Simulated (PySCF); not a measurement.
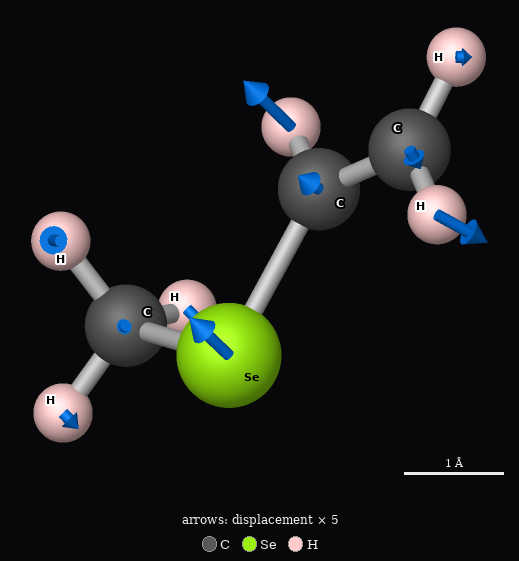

A relaxation of C$_{3}$H$_{6}$Se. The starting structure is drawn; blue arrows show the displacements, 5 times their true length. The two geometries are superimposed by the best rigid fit.

A ball-and-stick model, seen from a free direction.

The start comes from GFN2-xTB. Its atoms were then displaced at random by about 0.01 Å.

All numbers below come from PBE0-D3(BJ)/def2-SVP geometry optimisation, gas phase (PySCF 2.14.0, density-fitted response routines). 

Describe the change and its energy.

The largest move after the best rigid fit is that of an H atom, 0.16 Å. By element the largest moves are H 0.16 Å, Se 0.13 Å, C 0.07 Å. Among the contacts that change: C–H 1.055 → 1.092 Å, C–Se 1.914 → 1.890 Å, C–Se 1.918 → 1.941 Å, C–C 1.354 → 1.335 Å. Bond angles that change, for instance: C–C–H 119.8° → 122.5°, H–C–H 119.9° → 117.2°. After 4 geometry steps the energy has fallen by 0.073 eV. Cost: 20 s on 1 thread of Intel(R) Xeon(R) CPU @ 2.60GHz, with other jobs on the host.
